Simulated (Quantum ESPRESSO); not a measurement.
# Band structures of MoSe₂ and WSe₂

MoSe₂ and WSe₂ in single layers of one structure, both computed with PBE and spin–orbit coupling in Quantum ESPRESSO. They differ in one element alone, Mo and W, which stand in one column of the periodic table. Each panel has its zero at its own valence-band top.

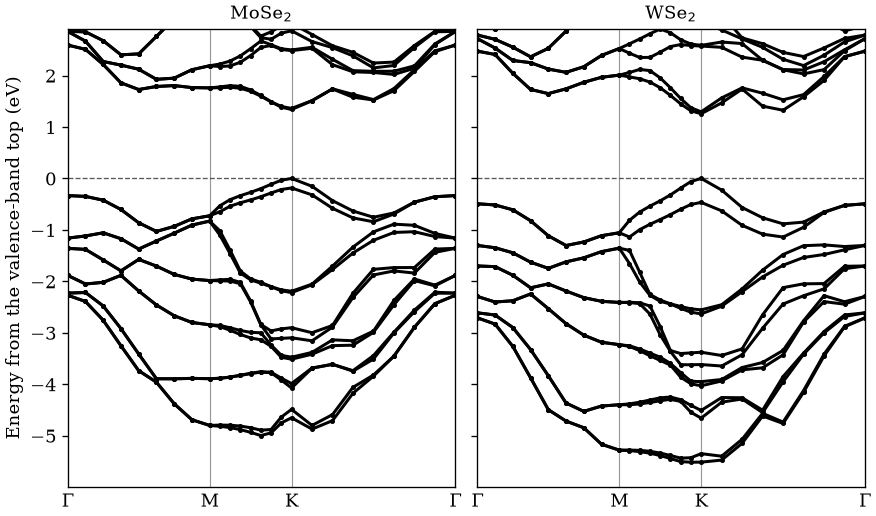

```
compound  a (Å)  gap on the path (eV)    kind  valence top  conduction bottom
   MoSe₂   3.32                  1.34  direct            K                  K
    WSe₂   3.32                  1.26  direct            K                  K
```

From MoSe₂ to WSe₂ the gap falls, from 1.34 to 1.26 eV. Both gaps are direct on this path. Spin–orbit coupling is included.

Wall times in the study that this comes from, which may hold more runs than are used here (Quantum ESPRESSO's pw.x, PBE, spin-orbit, 3 atoms, cutoff 104 Ry), on shared hosts:

| run | formula | k-mesh | hardware | wall time |
| --- | --- | --- | --- | --- |
| SCF | MoSe2 | 12×12×1 | 16 MPI ranks of AMD EPYC 7R43 (Zen 3) | 2 min |
| bands at fixed density | MoSe2 | – | 16 MPI ranks of AMD EPYC 7R43 (Zen 3) | 36 s |
| SCF | WSe2 | 12×12×1 | 16 MPI ranks of Intel Xeon 6975P-C (Granite Rapids) | 77 s |
| bands at fixed density | WSe2 | – | 16 MPI ranks of Intel Xeon 6975P-C (Granite Rapids) | 23 s |

Each time is that of one step. Some steps read the files of earlier runs, which need not all be listed here.

[This study's Quantum ESPRESSO runs used version 7.5.]
